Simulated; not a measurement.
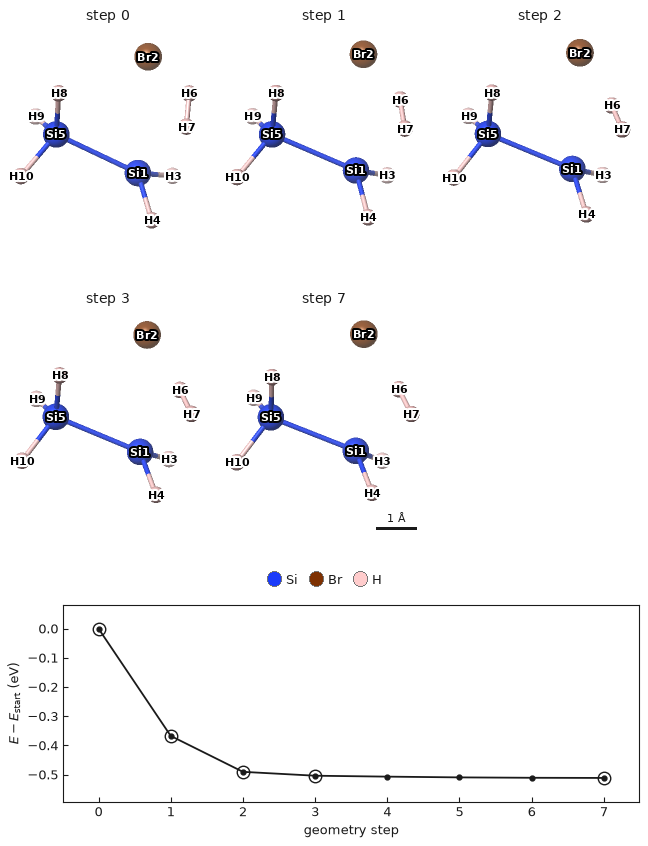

Frames of a constrained relaxation of Si₂H₇Br, marked on the history of the run. A ball-and-stick model, seen face on.

The reaction that was planned forms Si1–H7, Br2–H6 and breaks Si1–Br2, H6–H7 (atoms numbered from 1 in input order).

Computed with an electronic-structure code, RKS PBE0-D4/def2-SVP. Settings: held fixed: the distance between atoms 1 (Si) and 7 (H), the distance between atoms 2 (Br) and 6 (H), the distance between atoms 1 (Si) and 2 (Br), the distance between atoms 6 (H) and 7 (H), counting from 1; force threshold 0.04 eV/Å; at most 150 steps.

Question: Describe the path.

Answer: After 7 geometry steps the energy has fallen by 0.511 eV. The largest force component left free by the constraints goes from 0.75 to 0.028 eV/Å. H6 moves most after the best rigid fit: 0.41 Å. Largest moves by element: H 0.41 Å, Br 0.16 Å, Si 0.15 Å. Some distances before and after: Si1–H6 2.563 → 2.013 Å, Br2–Si5 3.261 → 3.339 Å, Si1–H3 1.454 → 1.484 Å, Si5–H8 1.460 → 1.487 Å. Bond angles that change, for instance: H3–Si1–Si5 131.9° → 124.6°, H3–Si1–H4 103.7° → 108.6°, Si1–Si5–H8 111.0° → 107.9°. The run took 14 s on 4 threads of Arm Neoverse V2 (shared host). From step 0 to 1: H6 moves most (0.22 Å), energy −0.367 eV. From step 1 to 2: H6 moves most (0.20 Å), energy −0.123 eV. From step 2 to 3: H4 moves most (0.10 Å), energy −0.013 eV. From step 3 to 7: H7 moves most (0.11 Å), energy −0.008 eV.
